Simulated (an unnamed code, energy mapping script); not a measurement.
# MnSe in the zinc-blende structure: energy mapping under LDA+U (5.2 eV) (isotropic strain to volume × 0.94)

Aim: the exchange couplings of MnSe in the zinc-blende structure from the energies of a few collinear orders, and the ordering temperature that they give.

Calculated with the unnamed code; LDA with U = 5.2 eV on Mn d, ortho-atomic projectors; plane waves, U on orthogonalised atomic orbitals unless named otherwise, collinear spin, no spin–orbit coupling.

**1. Set-up**

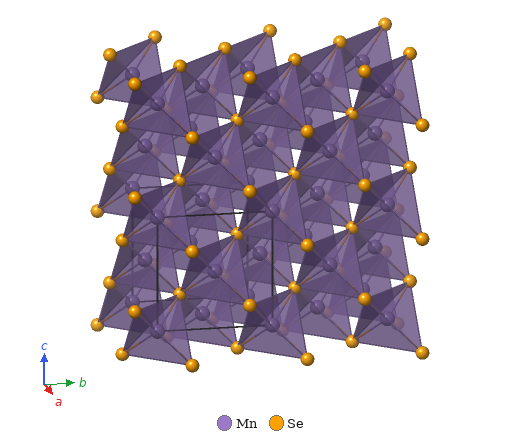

The starting structure, seen slightly off an axis (manganese light purple, selenium orange). 1×2×2 cells are drawn. This picture shows the conventional cell, with its axes. Some periodic images of atoms are drawn too.

Coordinates:

```cif
data_structure
_symmetry_space_group_name_H-M 'F-43m'
_symmetry_Int_Tables_number 216
_cell_length_a 5.9291
_cell_length_b 5.9291
_cell_length_c 5.9291
_cell_angle_alpha 90.000
_cell_angle_beta 90.000
_cell_angle_gamma 90.000
_cell_volume 208.44
loop_
_atom_site_label
_atom_site_type_symbol
_atom_site_symmetry_multiplicity
_atom_site_Wyckoff_symbol
_atom_site_fract_x
_atom_site_fract_y
_atom_site_fract_z
_atom_site_occupancy
Mn1 Mn 4 a 0.00000 0.00000 0.00000 1
Se1 Se 4 d 0.25000 0.25000 0.75000 1
```

This cell was built for the study (zincblende prototype, lattice guessed from radii), not taken from an experiment; the compound need not form in this structure.

The parent cell was relaxed beforehand in the unnamed code under PBE with U = 4.6 eV on Mn d, ortho-atomic projectors, from parallel moments.

This cell differs from the relaxed one by: isotropic strain to volume × 0.94. Atoms follow the cell and are not relaxed.

A Hubbard U penalises fractional filling of the shell. It raises the cost of virtual hops to the neighbours, so couplings that rest on such hops usually weaken.

**2. One set of occupation matrices for all orders**

A corrected shell can settle in several orbital fillings. One parallel run, with an occupation width a fifth wider than the orders use, therefore is to supply the occupation matrices. All orders start from them.

The input, input.yaml:

```yaml
crystal:
  lattice:
    - [0.0, 2.9645608476, 2.9645608476]
    - [2.9645608476, 0.0, 2.9645608476]
    - [2.9645608476, 2.9645608476, 0.0]
  atoms:
    - { symbol: Mn, position: [0.0, 0.0, 0.0], spin: 4.5 }
    - { symbol: Se, position: [0.25, 0.25, 0.25] }
magnetization:
  spin_polarized: true
kpoints:
  mp_grid: { grid: [8, 8, 8] }
hamiltonian:
  xc: lda
  hubbard:
    sites: [{ species: Mn, l: d, u_eff: 5.2 }]
    projectors: ortho-atomic
scf:
  occupations: { method: fermi_dirac, width: 0.036 }
output:
  eigenvalues: true
```

Command:

```console
$ dft run input.yaml --threads 4 --pin off --max-ram 8192MiB --backend cpu --events-out ev --progress --plain --runs-dir out
```

Numbers of over 12 decimals in the logs are rounded to 6 here.

The log of the run:

```text
Engine: dft, aarch64-unknown-linux-gnu
Pseudopotentials: kind: paw
Pseudopotential: Mn, paw, valence charge 15, recommended cutoff 420 eV (normal), Mn.paw
Pseudopotential: Se, paw, valence charge 16, recommended cutoff 420 eV (normal), Se.paw
Functional definition: SPW92
  exchange = slater_x
  correlation = pw_c
Crystal: 2 atoms, lattice volume = 52.109 Å³
Basis set: ecut = 420 eV, 965 PW (Γ)
Bands: 22, of which v1, the nominal top of the filled ones, is band 16 counted from 1 (15 counted from 0)
Symmetry: 24 space group operations
Space group: F-43m (ITA 216), of the structure as read, at distance tolerance 3.7e-5 Å
Magnetic group: BNS 216.74 (UNI 1576), of the structure as read, at distance tolerance 3.7e-5 Å
k-points: 29 of 512 (time reversal used)
Non-local potential: Mn, projectors of the file, l = 0: 3, l = 1: 2, l = 2: 3, l = 3: 1
Non-local potential: Se, projectors of the file, l = 0: 2, l = 1: 2, l = 2: 3, l = 3: 1
PAW form: soft (Blöchl's): semilocal exchange-correlation on the pseudo side does not see the compensation charge
PAW frozen core: Mn, regenerated for the run's functional, and the local potential with it (the file was generated under x = pbe(κ = 0.804, μ = 0.219515), c = pbe(β = 0.066725))
PAW frozen core: Se, regenerated for the run's functional, and the local potential with it (the file was generated under x = pbe(κ = 0.804, μ = 0.219515), c = pbe(β = 0.066725))
PAW one-centre angular grid: Mn, 590 points (default); XC on 64 Gauss nodes
PAW one-centre angular grid: Se, 590 points (default); XC on 64 Gauss nodes
Initial density: superposition of atomic densities (chi_scale 0.1, normalization cell, long waves kept (reshape's long-wave potential 0.00 eV rms))
Starting moments: Σ|m| = 4.5 μB on 1 of 2 sites
Initial wavefunctions: pseudopotential atomic-orbital guess
Functional: x = slater, c = lda
SCF iter   1: F=—  HF=-9224.692466 eV  |F-HF|=—  |Δ(HF+E_count)|=         —  Δρ=6.53e-2 (↑6.53e-2 ↓5.26e-2)  dr2=7.36e0  dr2_m=8.55e-2  M=4.881 μB ∫|m|=4.889 μB  β_m=1.00  ethr=3.10e-3  ⟨swp⟩=5.2  Hψ=5339  notcnv=0
preconditioner: auto → none  [insulator: Δε(μ)=0.139 eV  Ē_g=10.219 eV  σ=0.036 eV  W_gap=0.64  n_scr=14 (ndim 8)  ℏωp=18.5 eV  f_vac=0.058  D(μ)=1.53/eV (n_scr^D=14)  ε∞_Penn≈4.3]
SCF iter   2: F=—  HF=-9223.442817 eV  |F-HF|=—  |Δ(HF+E_count)|=    1.25e0  Δρ=2.56e-2 (↑1.39e-2 ↓2.56e-2)  dr2=3.13e-1  dr2_m=1.00e-1  M=5.000 μB ∫|m|=5.001 μB  β_m=1.00  ethr=3.10e-3  ⟨swp⟩=3.4  Hψ=3286  notcnv=0  defer=40
SCF iter   3: F=—  HF=-9223.347742 eV  |F-HF|=—  |Δ(HF+E_count)|=   9.51e-2  Δρ=8.76e-3 (↑7.70e-3 ↓8.76e-3)  dr2=8.38e-2  dr2_m=2.08e-3  M=5.000 μB ∫|m|=5.000 μB  β_m=1.00  ethr=1.01e-3  ⟨swp⟩=2.4  Hψ=2194  notcnv=0  defer=39
SCF iter   4: F=—  HF=-9223.375565 eV  |F-HF|=—  |Δ(HF+E_count)|=   2.78e-2  Δρ=4.73e-3 (↑4.73e-3 ↓2.05e-3)  dr2=2.21e-2  dr2_m=1.11e-3  M=5.000 μB ∫|m|=5.000 μB  β_m=0.30  ethr=2.70e-4  ⟨swp⟩=3.2  Hψ=2680  notcnv=0  defer=39
Mixer restart at iter 4: flushing history
spin-set hold released at iteration 4 (site moments contracting): the magnetisation degrees of freedom join the quasi-Newton model from the next iteration; the mixer history was flushed
SCF iter   5: F=—  HF=-9223.401085 eV  |F-HF|=—  |Δ(HF+E_count)|=   2.55e-2  Δρ=7.05e-4 (↑7.05e-4 ↓6.74e-4)  dr2=4.40e-4  dr2_m=9.96e-5  M=5.000 μB ∫|m|=5.000 μB  β_m=0.48  ethr=7.12e-5  ⟨swp⟩=2.5  Hψ=2180  notcnv=0  defer=39
SCF iter   6: F=—  HF=-9223.431910 eV  |F-HF|=—  |Δ(HF+E_count)|=   3.08e-2  Δρ=2.24e-3 (↑2.24e-3 ↓6.39e-4)  dr2=3.62e-3  dr2_m=3.49e-4  M=5.000 μB ∫|m|=5.000 μB  β_m=0.48  ethr=1.42e-6  ⟨swp⟩=2.0  Hψ=2474  notcnv=0  defer=39
SCF iter   7: F=—  HF=-9223.434053 eV  |F-HF|=—  |Δ(HF+E_count)|=   2.14e-3  Δρ=1.79e-4 (↑1.79e-4 ↓1.66e-4)  dr2=7.76e-7  dr2_m=1.39e-5  M=5.000 μB ∫|m|=5.000 μB  β_m=0.55  ethr=1.42e-6  ⟨swp⟩=2.0  Hψ=2707  notcnv=0  defer=39
SCF iter   8: F=—  HF=-9223.434059 eV  |F-HF|=—  |Δ(HF+E_count)|=   6.18e-6  Δρ=7.67e-5 (↑7.54e-5 ↓7.67e-5)  dr2=3.40e-7  dr2_m=2.68e-6  M=5.000 μB ∫|m|=5.000 μB  β_m=0.67  ethr=3.23e-10  ⟨swp⟩=6.4  Hψ=5464  notcnv=0
SCF iter   9: F=-9223.434061 eV  HF=-9223.434061 eV  |F-HF|=1.17e-8  |Δ(HF+E_count)|=   1.38e-6  Δρ=8.24e-6 (↑6.38e-6 ↓8.24e-6)  dr2=1.33e-8  dr2_m=2.32e-8  M=5.000 μB ∫|m|=5.000 μB  ethr=3.23e-10  ⟨swp⟩=1.4  Hψ=3758  notcnv=0
SCF 1 converged in 9 iterations: F = -9223.434061 eV  dr2 = 1.33e-8
[...]
SCF converged after 9 iterations
Magnetization: 5.0000 μB (18.0000 up, 13.0000 down)
Absolute magnetization: 5.0000 μB (∫|ρ↑−ρ↓|, with the PAW one-centre terms)
Spin contamination: 0.0134 ħ² per cell (⟨S²⟩ above its minimum at these occupations)
Per-site moments (μB) at R_I (Å): [(4.478037, 1.059046), (0.013852, 1.059046)]
Free energy (F): -9223.434061 eV
Harris-Foulkes:  -9223.434061 eV  (|F-HF|=1.17e-8)
Internal energy: -9223.434060 eV  (E = F + TS)
E sigma→0 (E₀):  -9223.434060 eV
Entropy (-TS):   -0.000000 eV (-0.000 meV/atom)
Fermi energy:    7.300690 eV
--- Per-component energies (eV) ---
  E_band       = -776.547181
  E_kinetic    = 415.429076
  E_local      = -5236.616319  (includes V_loc(G=0)·N_el)
  E_nonlocal   = -333.716239
  E_hartree    = 2360.489990
  E_xc         = -212.694209
  E_vxc        = -238.879022  (∫ρ·V_xc dr)
  E_hubbard    = 0.627481  (on-site DFT+U / exact-exchange correction)
  E_vhub       = -12.317249  (the Hubbard potential's part of the band-sum identity)
  E_paw        = -3074.176991  (= ΣΔE_a)
  E_vpaw       = -91.436227  (= ΣTr[D̂ρ^β])
  E_aug_tail   = -0.000678  (compensation charges beyond the density's cutoff)
  E_ewald      = -3145.377487
  E_core_change = 2.601315  (= ΣΔE_core)
  E_smearing   = -0.000000  (= −TS)
  E_closure    = -0.000000  (closes the sum)
  Σ components = -9223.434061   (vs F -9223.434061, Δ=0.00e0)
--- Band table (eV; the first three rows and the last of 58) ---
  k-point 0 ↑: bands = [... 12 lower, 0.3460, 0.9791, 0.9791, 6.9389, 6.9389, 6.9389, 7.6200, 12.5447, ... 2 higher]
  k-point 1 ↑: bands = [... 12 lower, 0.3765, 0.9752, 0.9752, 5.7667, 6.7861, 6.7861, 8.5719, 12.4289, ... 2 higher]
  k-point 2 ↑: bands = [... 12 lower, 0.4931, 0.9811, 0.9811, 4.2631, 6.4482, 6.4482, 9.2911, 12.7215, ... 2 higher]
  k-point 28 ↓: bands = [... 12 lower, 4.3365, 8.8848, 9.6137, 10.1001, 10.1322, 10.5852, 13.0417, 13.7262, ... 2 higher]
Occupation matrices written to <dir>
```

It took 3.6 s on 4 threads of Arm Neoverse V1, shared host; peak memory 0.36 GiB; 11 s of CPU time.

Numbers from this step:

* final state: ferromagnetic
* electrons in the corrected shells: 5.220 e
* largest moment: 4.478 μB

**3. Order 1: parallel, cell A of 4 atoms**

The parallel order is the zero of energy for this cell and mesh.

The input, input.yaml:

```yaml
crystal:
  lattice:
    - [0.0, -2.9645608476, -2.9645608476]
    - [-2.9645608476, 0.0, -2.9645608476]
    - [2.9645608476, 2.9645608476, -5.9291216952]
  atoms:
    - { symbol: Mn, position: [0.5, 0.5, 0.5], spin: 4.5 }
    - { symbol: Mn, position: [0.0, 0.0, 0.0], spin: 4.5 }
    - { symbol: Se, position: [0.125, 0.125, 0.625] }
    - { symbol: Se, position: [0.625, 0.625, 0.125] }
magnetization:
  spin_polarized: true
kpoints:
  mp_grid: { grid: [7, 7, 7] }
hamiltonian:
  xc: lda
  hubbard:
    sites:
      - { species: Mn, l: d, u_eff: 5.2 }
      - { site: 0, l: d, u_eff: 5.2, starting_ns: [{ spin: up, occupation_matrix: mn1_major }, { spin: down, occupation_matrix: mn1_minor }] }
      - { site: 1, l: d, u_eff: 5.2, starting_ns: [{ spin: up, occupation_matrix: mn1_major }, { spin: down, occupation_matrix: mn1_minor }] }
    projectors: ortho-atomic
    occupation_matrices:
      mn1_major:
        matrix:
          - [0.998, 0.0, 0.0, 0.0, 0.0]
          - [0.0, 0.996, 0.0, 0.0, 0.0]
          - [0.0, 0.0, 0.996, 0.0, 0.0]
          - [0.0, 0.0, 0.0, 0.998, 0.0]
          - [0.0, 0.0, 0.0, 0.0, 0.996]
      mn1_minor:
        matrix:
          - [0.021, 0.0, 0.0, 0.0, 0.0]
          - [0.0, 0.065, 0.0, 0.0, 0.0]
          - [0.0, 0.0, 0.065, 0.0, 0.0]
          - [0.0, 0.0, 0.0, 0.021, 0.0]
          - [0.0, 0.0, 0.0, 0.0, 0.065]
scf:
  occupations: { method: fermi_dirac, width: 0.03 }
output:
  eigenvalues: true
```

The log of the run:

```text
[...]
Crystal: 4 atoms, lattice volume = 104.218 Å³
Basis set: ecut = 420 eV, 1973 PW (Γ)
Bands: 43, of which v1, the nominal top of the filled ones, is band 31 counted from 1 (30 counted from 0)
Symmetry: 12 space group operations
[...]
k-points: 44 of 343 (time reversal used)
[...]
Starting moments: Σ|m| = 9 μB on 2 of 4 sites
[...]
SCF iter   1: F=—  HF=-18449.493782 eV  |F-HF|=—  |Δ(HF+E_count)|=         —  Δρ=6.51e-2 (↑6.51e-2 ↓5.43e-2)  dr2=1.51e1  dr2_m=1.62e-1  M=9.736 μB ∫|m|=9.752 μB  β_m=1.00  ethr=3.10e-3  ⟨swp⟩=6.4  Hψ=13917  notcnv=0
[...]
spin=Collinear: Kerker preconditioning applied to the charge; magnetization (m = ρ↑ − ρ↓) channel mixes plain (no charge-response kernel on spin).
SCF iter   2: F=—  HF=-18447.367366 eV  |F-HF|=—  |Δ(HF+E_count)|=    2.13e0  Δρ=3.71e-2 (↑3.71e-2 ↓1.37e-2)  dr2=2.00e0  dr2_m=3.88e-1  M=10.000 μB ∫|m|=10.008 μB  β_m=1.00  ethr=3.10e-3  ⟨swp⟩=3.0  Hψ=8626  notcnv=0  defer=298
[...]
spin=Collinear: Resta preconditioning applied to the charge; magnetization (m = ρ↑ − ρ↓) channel mixes plain (no charge-response kernel on spin).
SCF iter   3: F=—  HF=-18446.800534 eV  |F-HF|=—  |Δ(HF+E_count)|=   5.67e-1  Δρ=1.21e-2 (↑1.21e-2 ↓8.36e-3)  dr2=4.59e-1  dr2_m=1.50e-2  M=10.000 μB ∫|m|=10.002 μB  β_m=1.00  ethr=3.10e-3  ⟨swp⟩=2.4  Hψ=5305  notcnv=0  defer=298
[...]
SCF iter  12: F=-18446.867978 eV  HF=-18446.867978 eV  |F-HF|=1.56e-9  |Δ(HF+E_count)|=   7.49e-8  Δρ=7.65e-7 (↑7.65e-7 ↓6.11e-7)  dr2=2.84e-9  dr2_m=7.18e-11  M=10.000 μB ∫|m|=10.000 μB  ethr=1.61e-10  ⟨swp⟩=8.1  Hψ=12324  notcnv=0
SCF 1 converged in 12 iterations: F = -18446.867978 eV  dr2 = 2.84e-9
[...]
SCF converged after 12 iterations
Magnetization: 10.0000 μB (36.0000 up, 26.0000 down)
Absolute magnetization: 10.0000 μB (∫|ρ↑−ρ↓|, with the PAW one-centre terms)
[...]
Per-site moments (μB) at R_I (Å): [(4.478053, 1.059046), (4.478053, 1.059046), (0.013838, 1.059046), (0.013838, 1.059046)]
Free energy (F): -18446.867978 eV
[...]
Internal energy: -18446.867978 eV  (E = F + TS)
E sigma→0 (E₀):  -18446.867978 eV
Entropy (-TS):   -0.000000 eV (-0.000 meV/atom)
Fermi energy:    7.299136 eV
[...]
--- Specified on-site occupations, and those of the state reported ---
  electrons in the specified blocks: 10.4420 specified, 10.4401 found
  site 0 (l=d) ↑: largest change of an orbital's occupation 0.0003; electrons 4.9840 specified, 4.9825 found; spectral distance 0.0007
[...]
site 1 (l=d) ↓: largest change of an orbital's occupation 0.0003; electrons 0.2370 specified, 0.2376 found; spectral distance 0.0005
[...]
--- Band table (eV; the first three rows and the last of 88) ---
  k-point 0 ↑: bands = [... 27 lower, 1.0413, 1.0413, 1.2662, 2.0846, 6.0146, 6.0146, 6.9388, 6.9388, ... 8 higher]
  k-point 1 ↑: bands = [... 27 lower, 1.0322, 1.0322, 1.0611, 2.4160, 6.0561, 6.0561, 6.3844, 6.8861, ... 8 higher]
  k-point 2 ↑: bands = [... 27 lower, 0.9744, 1.0103, 1.0103, 3.0687, 5.5532, 6.1737, 6.1737, 6.7441, ... 8 higher]
  k-point 43 ↓: bands = [... 27 lower, 9.1098, 9.6706, 9.6879, 9.8934, 9.9596, 10.3458, 10.3476, 10.4642, ... 8 higher]
Occupation matrices written to <dir>
```

Wall time 15 s (4 threads); peak memory 0.6 GiB.

Spin moment in the sphere by atom:

| atom | spin moment in the sphere (μB) |
| --- | --- |
| Mn1 | 4.48 |
| Mn2 | 4.48 |
| Se3 | 0.01 |
| Se4 | 0.01 |

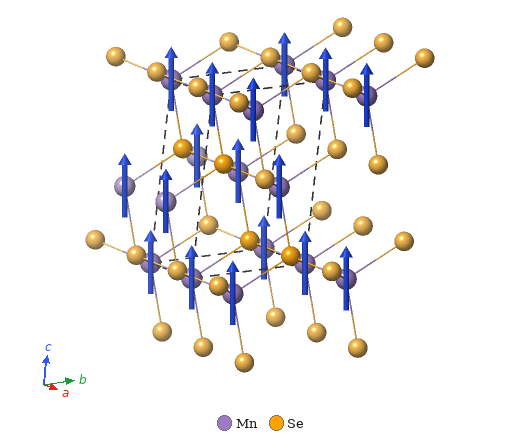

Spin moment in the sphere as arrows, the longest 4.48 μB. Up and down stand for the sign. Arrows give size and sign along the axis of quantisation, drawn up and down the page. 2×1×1 cells are drawn. Some periodic images of atoms are drawn too.

The run ends ferromagnetic.

**4. Compensated +− start in cell A (4 atoms)**

This order reverses 6 of the 12 neighbours at 4.19 Å, 6 of the 6 neighbours at 5.93 Å and 12 of the 24 neighbours at 7.26 Å, counted for an average magnetic atom.

Edit input.yaml of step 3 so:

```diff
@@ -7,3 +7,3 @@
     - { symbol: Mn, position: [0.5, 0.5, 0.5], spin: 4.5 }
-    - { symbol: Mn, position: [0.0, 0.0, 0.0], spin: 4.5 }
+    - { symbol: Mn, position: [0.0, 0.0, 0.0], spin: -4.5 }
     - { symbol: Se, position: [0.125, 0.125, 0.625] }
@@ -20,3 +20,3 @@
       - { site: 0, l: d, u_eff: 5.2, starting_ns: [{ spin: up, occupation_matrix: mn1_major }, { spin: down, occupation_matrix: mn1_minor }] }
-      - { site: 1, l: d, u_eff: 5.2, starting_ns: [{ spin: up, occupation_matrix: mn1_major }, { spin: down, occupation_matrix: mn1_minor }] }
+      - { site: 1, l: d, u_eff: 5.2, starting_ns: [{ spin: up, occupation_matrix: mn1_minor }, { spin: down, occupation_matrix: mn1_major }] }
     projectors: ortho-atomic
```

The log of the run:

```text
[...]
Crystal: 4 atoms, lattice volume = 104.218 Å³
Basis set: ecut = 420 eV, 1973 PW (Γ)
Bands: 43, of which v1, the nominal top of the filled ones, is band 31 counted from 1 (30 counted from 0)
Symmetry: 6 space group operations
[...]
k-points: 44 of 343 (time reversal used)
[...]
Starting moments: Σ|m| = 9 μB on 2 of 4 sites
Starting magnetic order: antiferromagnet; a translation exchanges its spin sublattices: spin-degenerate at every k-point
[...]
SCF iter   1: F=—  HF=-18449.841170 eV  |F-HF|=—  |Δ(HF+E_count)|=         —  Δρ=6.34e-2 (↑6.34e-2 ↓6.34e-2)  dr2=1.76e1  dr2_m=1.01e-1  M=0.000 μB ∫|m|=8.979 μB  β_m=1.00  ethr=3.10e-3  ⟨swp⟩=6.0  Hψ=6993  notcnv=0  defer=1
[...]
SCF iter  11: F=-18446.927407 eV  HF=-18446.927407 eV  |F-HF|=1.20e-9  |Δ(HF+E_count)|=   2.87e-7  Δρ=1.48e-6 (↑1.48e-6 ↓1.48e-6)  dr2=8.15e-9  dr2_m=4.19e-10  M=0.000 μB ∫|m|=9.818 μB  ethr=1.61e-10  ⟨swp⟩=8.2  Hψ=7409  notcnv=0
SCF 1 converged in 11 iterations: F = -18446.927407 eV  dr2 = 8.15e-9
[...]
SCF converged after 11 iterations
Magnetization: 0.0000 μB (31.0000 up, 31.0000 down)
Absolute magnetization: 9.8199 μB (∫|ρ↑−ρ↓|, with the PAW one-centre terms)
[...]
Per-site moments (μB) at R_I (Å): [(4.439944, 1.059046), (-4.439944, 1.059046), (0.00645872, 1.059046), (-0.00645872, 1.059046)]
Free energy (F): -18446.927407 eV
[...]
Internal energy: -18446.927407 eV  (E = F + TS)
E sigma→0 (E₀):  -18446.927407 eV
Fermi energy:    7.226233 eV
[...]
--- Specified on-site occupations, and those of the state reported ---
  electrons in the specified blocks: 10.4420 specified, 10.4815 found
[...]
--- Band table (eV; the first three rows and the last of 88) ---
  k-point 0 ↑: bands = [... 27 lower, 5.0590, 5.9355, 6.4229, 6.4229, 7.9593, 9.7609, 9.9605, 9.9605, ... 8 higher]
  k-point 1 ↑: bands = [... 27 lower, 5.0584, 5.6750, 6.4192, 6.4192, 8.2256, 9.7858, 9.9652, 9.9652, ... 8 higher]
  k-point 2 ↑: bands = [... 27 lower, 5.0571, 5.1470, 6.4110, 6.4110, 8.7621, 9.8506, 9.9752, 9.9752, ... 8 higher]
  k-point 43 ↓: bands = [... 27 lower, 3.9799, 4.3739, 4.9097, 5.0983, 9.1965, 9.5235, 9.8357, 10.1334, ... 8 higher]
Occupation matrices written to <dir>
```

Run time: 7.8 s. Hardware: 4 threads; peak memory 0.57 GiB; 28 s of CPU time.

Spin moment in the sphere by atom:

| atom | spin moment in the sphere (μB) |
| --- | --- |
| Mn1 | 4.44 |
| Mn2 | -4.44 |
| Se3 | 0.01 |
| Se4 | -0.01 |

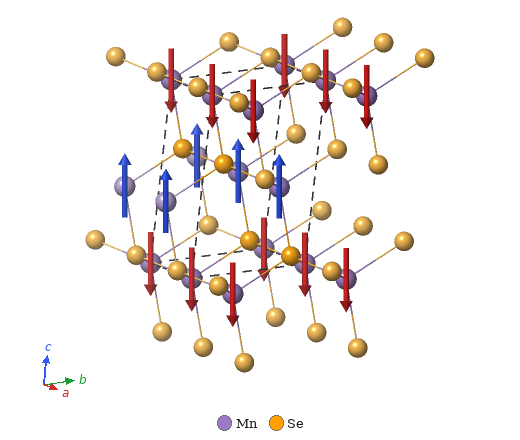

Spin moment in the sphere as arrows, the longest 4.44 μB. Up and down stand for the sign. Arrows give size and sign along the axis of quantisation, drawn up and down the page. The two directions have two colours. 2×1×1 cells are drawn. Some periodic images of atoms are drawn too.

The run ends antiferromagnetic, 29.71 meV a magnetic atom below the parallel order of its cell.

(Part 1 of 3 ends here.)

[Logs and program files are shortened in this print: banners, set-up blocks, solver, clock and traceback lines can be left out without a mark of their own.]

[Logs are printed without paths, hosts, clocks, repeated set-up lines and the standing remarks that a program may print on its own settings, such as how far it seeks lower states.]

[Hosts, paths, dates, database ids (printed as entryN), source tags and the programs' standing remarks are cut or masked in the printed files.]

[Where a cell is said to come from a database of computed structures, the database is the Materials Project.]
